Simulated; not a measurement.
# Bands of 1T-CdI₂ monolayer along high-symmetry lines in an electric field

1T-CdI₂ monolayer; a = 4.244 Å in the plane. Computed with PBE (a plane-wave cutoff of 420 eV and 12 × 12 × 1 k-points). The field stands at right angles to the layer. Each panel has its zero at its own valence-band top.

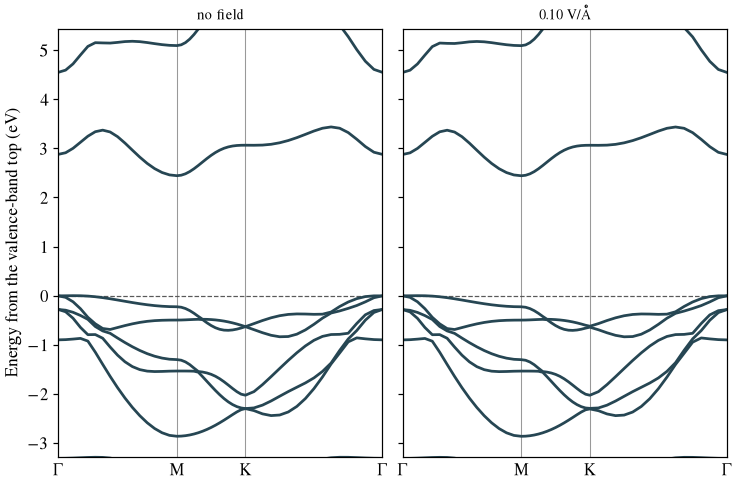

```
   field  gap on the path (eV)  smallest vertical gap (eV)                                     valence top  conduction bottom
no field                  2.44                        2.67  between Γ and M (about 12 % of the way from Γ)                  M
0.10 V/Å                  2.44                        2.67  between Γ and M (about 12 % of the way from Γ)                  M
```

The gap on this path changes by less than 0.01 eV. PBE as a rule gives too small a gap, so the measured one is probably larger. Spin–orbit coupling is left out.

Measured cost of the runs behind these results (PBE-D3(BJ), CdI2, 3 atoms, k-mesh 12×12×1, cutoff 420 eV), all on 2 threads of Intel Xeon 6975P-C (Granite Rapids), shared host:

| run | wall time |
| --- | --- |
| SCF, bands and DOS | 11 s |
| SCF and bands | 11 s |
